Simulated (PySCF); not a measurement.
# Si5H12O: one change and its effect

System: Si5H12O, SMILES [SiH3]O[Si@@H]([SiH3])[SiH2][SiH3].
Method of the first run: TDDFT HF/def2-SVPD, vertical, gas phase, core orbitals frozen in the response (PySCF 2.14.0).

The geometry comes from this level: PBE0-D3(BJ)/def2-SVP. Text and figures count atoms from 1; the logs count them from 0 in places.

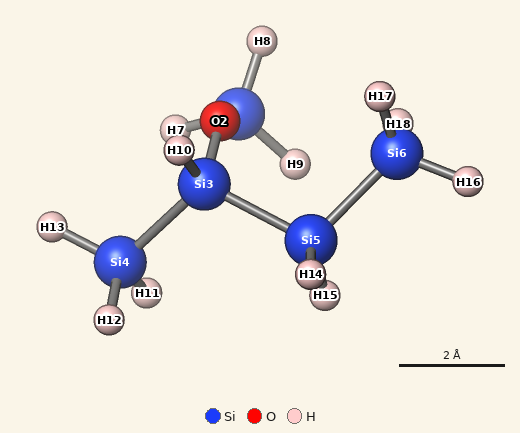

**Figure 1.** The structure (ball-and-stick view, seen at a tilt; atoms are numbered from 1 in the order of the input).

### Input file, the first run
```
{"job": {"kind": "uv", "xc": "HF", "basis": "def2-SVPD", "ip": true}, "charge": 0, "multiplicity": 1}
Si    -1.293761     2.083839     0.083232
O     -0.706808     0.831627     1.004444
Si    -0.397613    -0.806127     0.840166
Si    -2.265032    -1.899534    -0.075975
Si     1.492533    -1.016338    -0.543423
Si     2.870866     0.812303    -0.035907
H     -2.768271     1.931184    -0.107018
H     -1.005508     3.362064     0.789076
H     -0.638310     2.086394    -1.261287
H     -0.079194    -1.346742     2.196448
H     -2.573881    -1.292200    -1.408854
H     -1.949816    -3.349139    -0.269953
H     -3.471966    -1.771835     0.798266
H      2.198624    -2.311426    -0.286008
H      1.096984    -0.968015    -1.987766
H      4.153868     0.770620    -0.802915
H      3.178001     0.809717     1.427097
H      2.151425     2.079510    -0.371757
```

The first line tells a small driver script what to run in PySCF; the rest is the geometry in Å.

Hardware: 1 CPU thread, shared host.

### Output (the first run)
```
final grid: 135304 points
cycle   1  E = -1525.9523776802  dE = -3.570e-01  |g| = 6.105e-01  |ddm| = 4.474e+00
cycle   2  E = -1526.0476694287  dE = -9.529e-02  |g| = 3.711e-01  |ddm| = 1.463e+00
cycle   3  E = -1526.0770323508  dE = -2.936e-02  |g| = 8.322e-02  |ddm| = 4.805e-01
cycle   4  E = -1526.0800156633  dE = -2.983e-03  |g| = 1.242e-02  |ddm| = 2.846e-01
cycle   5  E = -1526.0801221824  dE = -1.065e-04  |g| = 3.082e-03  |ddm| = 5.435e-02
cycle   6  E = -1526.0801304653  dE = -8.283e-06  |g| = 8.288e-04  |ddm| = 1.424e-02
cycle   7  E = -1526.0801310195  dE = -5.542e-07  |g| = 1.802e-04  |ddm| = 3.356e-03
cycle   8  E = -1526.0801310482  dE = -2.864e-08  |g| = 3.609e-05  |ddm| = 9.733e-04
cycle   9  E = -1526.0801310494  dE = -1.278e-09  |g| = 9.534e-06  |ddm| = 2.115e-04
cycle  10  E = -1526.0801310495  dE = -7.685e-11  |g| = 2.649e-06  |ddm| = 5.075e-05
converged SCF energy = -1526.0801310495

Static polarisability (au): isotropic 138.397, principal 117.508 132.001 165.681

Singlet excitations
state   eV       nm        f      main configurations
  1   6.2680    197.8   0.11430   H->L 0.64
  2   6.9542    178.3   0.25573   H->L+6 0.45, H->L+1 0.12
  3   7.4609    166.2   0.15832   H->L+3 0.24, H->L+7 0.22
  4   7.7013    161.0   0.02792   H-2->L 0.28, H-1->L 0.20, H->L+3 0.09
  5   7.7997    159.0   0.07413   H->L+4 0.39, H->L+2 0.13, H->L+1 0.12
  6   8.0796    153.5   0.01770   H->L+3 0.17, H->L+1 0.16, H->L+7 0.15
  7   8.1465    152.2   0.05865   H->L+1 0.13, H->L+8 0.10
  8   8.2973    149.4   0.12050   H-2->L 0.20, H-1->L 0.15, H->L+8 0.13
  9   8.3646    148.2   0.59976   H->L+1 0.14, H->L+4 0.11, H->L+6 0.10
 10   8.6194    143.8   0.21073   H->L+8 0.29, H-1->L 0.11

Triplet excitations (Tamm-Dancoff, eV): 5.3284 5.9444 6.2776 6.5832
Vertical ionisation energy (delta-SCF) = 8.6472 eV
```

For the second run the input was changed thus:
```diff
-"xc": "HF"
+"xc": "PBE0"
```

Predict how the results change.

The total energies belong to different methods, so their difference says nothing on which is more stable or more accurate. The HOMO goes from −9.81 to −7.41 eV. The LUMO goes from 2.06 to −1.00 eV. The dipole moment goes from 0.43 to 0.36 D. The lowest excitation goes from 6.27 to 5.24 eV. The strongest computed line goes from 8.36 to 6.57 eV (the strongest in each run, whichever transition that is). The method changes from HF to PBE0. The SCF takes 12 iterations against 10.

### Output (the second run)
```
coarse grid: 16648 points
cycle   1  E = -1528.4682220392  dE = -1.580e-01  |g| = 6.964e-01  |ddm| = 4.855e+00
cycle   2  E = -1528.2003700091  dE =  2.679e-01  |g| = 1.334e+00  |ddm| = 2.361e+00
cycle   3  E = -1528.5611139018  dE = -3.607e-01  |g| = 6.524e-02  |ddm| = 1.644e+00
cycle   4  E = -1528.5621319605  dE = -1.018e-03  |g| = 2.771e-02  |ddm| = 2.225e-01
cycle   5  E = -1528.5624392650  dE = -3.073e-04  |g| = 4.405e-03  |ddm| = 7.248e-02
cycle   6  E = -1528.5624465769  dE = -7.312e-06  |g| = 1.011e-03  |ddm| = 1.158e-02
final grid: 135304 points
cycle   7  E = -1528.7557206024  dE = -1.082e-05  |g| = 5.643e-03  |ddm| = 6.440e-02
cycle   8  E = -1528.7557084806  dE =  1.212e-05  |g| = 9.727e-03  |ddm| = 1.660e-02
cycle   9  E = -1528.7557265861  dE = -1.811e-05  |g| = 3.369e-04  |ddm| = 1.093e-02
cycle  10  E = -1528.7557266260  dE = -3.989e-08  |g| = 7.783e-05  |ddm| = 8.724e-04
cycle  11  E = -1528.7557266285  dE = -2.532e-09  |g| = 2.109e-05  |ddm| = 2.444e-04
cycle  12  E = -1528.7557266287  dE = -1.805e-10  |g| = 4.274e-06  |ddm| = 5.579e-05
converged SCF energy = -1528.7557266287

Static polarisability (au): isotropic 152.270, principal 125.119 144.630 187.059

Singlet excitations
state   eV       nm        f      main configurations
  1   5.2365    236.8   0.04818   H->L 0.96
  2   6.0907    203.6   0.18906   H->L+1 0.82
  3   6.1596    201.3   0.00720   H-1->L 0.96
  4   6.3744    194.5   0.10112   H->L+2 0.65, H->L+3 0.20
  5   6.4394    192.5   0.00709   H->L+3 0.56, H-2->L 0.32, H->L+2 0.09
  6   6.5748    188.6   0.19335   H-2->L 0.57, H->L+3 0.21, H->L+2 0.13
  7   6.7613    183.4   0.00658   H->L+4 0.86
  8   6.8710    180.4   0.07515   H->L+5 0.87
  9   6.9281    179.0   0.01123   H->L+6 0.71
 10   7.0805    175.1   0.02696   H-1->L+1 0.61, H->L+6 0.13, H->L+7 0.08

Triplet excitations (Tamm-Dancoff, eV): 4.6640 5.3620 5.5955 5.8110
Vertical ionisation energy (delta-SCF) = 8.9572 eV
```

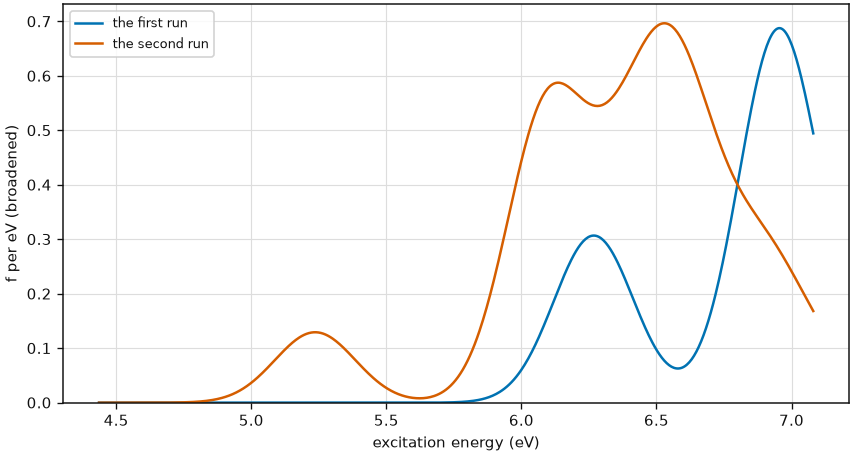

**Figure 2.** Absorption of the two runs from their computed states, each broadened by a Gaussian of 0.35 eV full width; the range ends where the shorter list of states ends.

### The two runs side by side

| quantity | the first run | the second run |
| --- | --- | --- |
| outcome | converged | converged |
| total energy (hartree) | −1526.080131 | −1528.755727 |
| HOMO (eV) | −9.81 | −7.41 |
| LUMO (eV) | 2.06 | −1.00 |
| dipole moment (D) | 0.43 | 0.36 |
| lowest excitation (eV) | 6.27 | 5.24 |
| SCF iterations | 10 | 12 |
| strongest computed line (eV) | 8.36 | 6.57 |
| basis functions | 239 | 239 |
| wall time (shared host) | 40 s | 5.1 min |
